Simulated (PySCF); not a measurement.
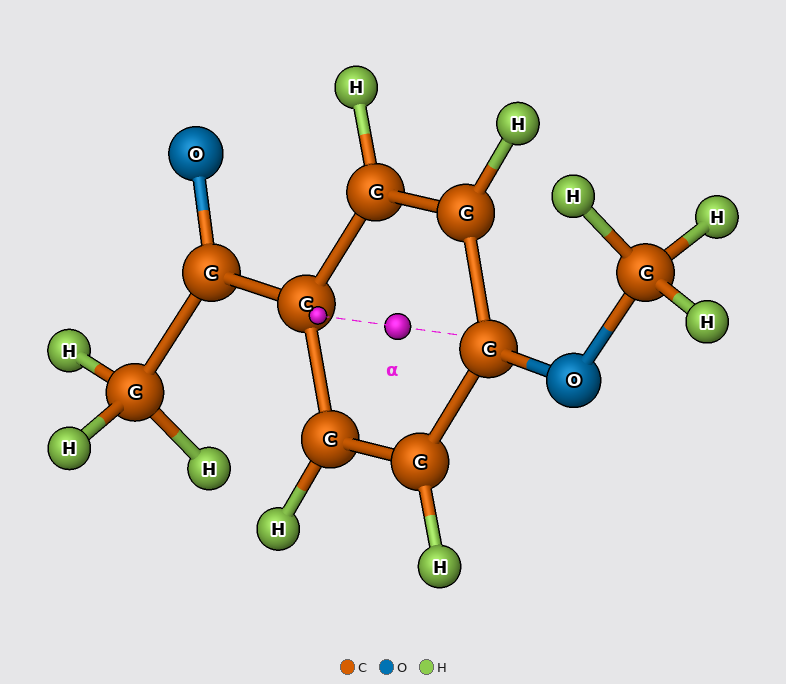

The small points mark where nucleus-independent chemical shifts (NICS) were computed: at the centre of each lettered ring and 1 Å above and below it. Computed geometry: PBE0-D3(BJ)/def2-SVP optimisation. No frequency run is at hand to confirm it as a minimum. Method: GIAO WP04/pcSseg-1 NMR shielding, non-relativistic, IEF-PCM chloroform (PySCF 2.14.0).

Give NICS(0), NICS(1) and the out-of-plane component NICS(1)zz for each ring (means of the two sides).

| ring | members | NICS(0) | NICS(1) | NICS(1)zz |
| --- | --- | --- | --- | --- |
| α | C6 | −8.7 | −10.2 | −23.8 |

Values in ppm.

> What do the values say about the ring currents?

Ring α: diatropic, as in an aromatic ring. NICS is one index among several.

Time and hardware: the WP04/pcSseg-1 NMR shielding run behind this (21 atoms in its input) took 53 s of wall time on one thread of Arm Neoverse V1, with a peak memory of 1.2 GiB. The host was shared with other jobs.
